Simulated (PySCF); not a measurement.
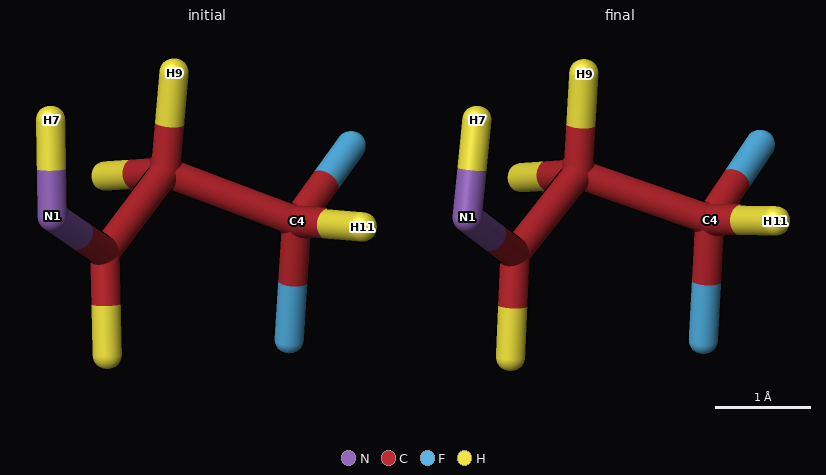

The structure of C$_{3}$H$_{5}$F$_{2}$N before (left) and after (right) a relaxation, at one scale.

Style: stick. Shown from a free direction.

The start comes from GFN2-xTB.

These are results of PBE0-D3(BJ)/def2-SVP geometry optimisation, gas phase (PySCF), not measurements. 

Question: Describe what moved and what it gained.

Answer: The largest move after the best rigid fit is that of an H atom, 0.14 Å. By element the largest moves are H 0.14 Å, F 0.07 Å, C 0.04 Å, N 0.03 Å. Some distances before and after: C–H 1.086 → 1.104 Å, C–N 1.248 → 1.266 Å, C–C 1.522 → 1.512 Å, H–N 1.020 → 1.028 Å. Among the angles between lasting bonds that change: C–N–H 115.8° → 110.3°. Over 13 geometry steps the energy falls by 0.055 eV. Largest force component: 1.3 eV/Å at the start, 0.013 eV/Å at the end. The forces were under the threshold at step 5 (counted from 0), but the run went on from there.

The PBE0-D3(BJ)/def2-SVP geometry optimisation behind this (11 atoms in its input) needed 90 s on one thread (processor not recorded).
